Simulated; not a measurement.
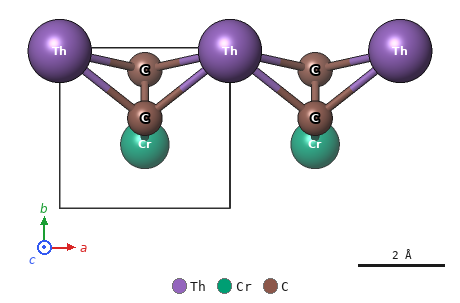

Solid ThCrC₂ (built on the CeNiC2 type) (coarse preliminary run), before the relaxation. The picture is a ball-and-stick view of the cell of the calculation, repeated 2 × 1 × 1 with one cell outlined, seen along the c axis.

Case: volume 14.788 Å^3/atom.

The calculation used DFT PBEsol, scalar-relativistic, plane waves, PAW.

The input:
```yaml
crystal:
  lattice:
    - [4.0059636772, 0.0, 0.0]
    - [0.0, 2.3864609953, 3.0937000712]
    - [0.0, -2.3864609953, 3.0937000712]
  atoms:
    - { symbol: Th, position: [0.0, -0.0202293165, -0.0202293165] }
    - { symbol: Cr, position: [0.5, 0.3984500952, 0.3984500952], spin: 1.95 }
    - { symbol: C, position: [0.5, 0.5614020763, 0.8631771449] }
    - { symbol: C, position: [0.5, 0.8631771449, 0.5614020763] }
basis:
  ecutwfc: 420
  ecutrho_ratio: 4
kpoints:
  mp_grid: { grid: [4, 6, 6] }
hamiltonian:
  xc: pbesol
scf:
  occupations: { method: gaussian, width: 0.05 }
output:
  forces: true
  stress: true
  eigenvalues: true
  populations: true
magnetization:
  spin_polarized: true
relax:
  f_tol: 0.04
  max_steps: 40
  cell: { stress_tol: 0.4, fix: [volume] }
```

Command:
```bash
dft run input.yaml --threads 4 --pin off --max-ram 4096MiB --backend cpu --events-out ev --progress --plain --runs-dir out
```

Question: Where does the relaxation end?

Answer: The largest move relative to the cell is that of Th1, 0.020 Å along [0 1 1]. Largest moves by element: Th 0.020 Å, C 0.015 Å. Cr stays in place. The drawn cell changes at constant volume: a 4.006 → 3.973 Å (−0.8 %), b = c 3.907 → 3.924 Å (+0.4 %). Among the contacts that change: C3–C4 1.440 → 1.467 Å, Th1–C3 2.976 → 2.951 Å, Th1–Cr2 3.275 → 3.258 Å, Th1–C3 (another image) 2.696 → 2.711 Å. The space group stays Amm2 (No. 38). After 4 accepted moves (5 points after the start) the energy has fallen by 3.0 meV per atom. Largest force component: 0.61 eV/Å at the start, 0.036 eV/Å at the end. Pressure: −11.02 GPa at the start and −12.26 GPa at the end. The SCF was repeated once at an unchanged geometry on a basis and grid sized afresh for the cell, which shifted the energy by less than 0.05 meV per atom at most. Cost: 29 s on 4 threads of Arm Neoverse V1, on a shared host, peak memory 0.5 GiB.

The structure at the end:

```xyz
4
Lattice="3.9730 0.0000 0.0000 0.0000 2.3948 3.1085 0.0000 -2.3948 3.1085" Properties=species:S:1:pos:R:3 pbc="T T T"
Th    0.0000    0.0000    6.1112
Cr    1.9865    0.0000    2.4769
C     1.9865   -0.7335    4.4185
C     1.9865    0.7335    4.4185
```

Limits of the set-up: the k-point mesh is coarse for a cell with partly filled bands.
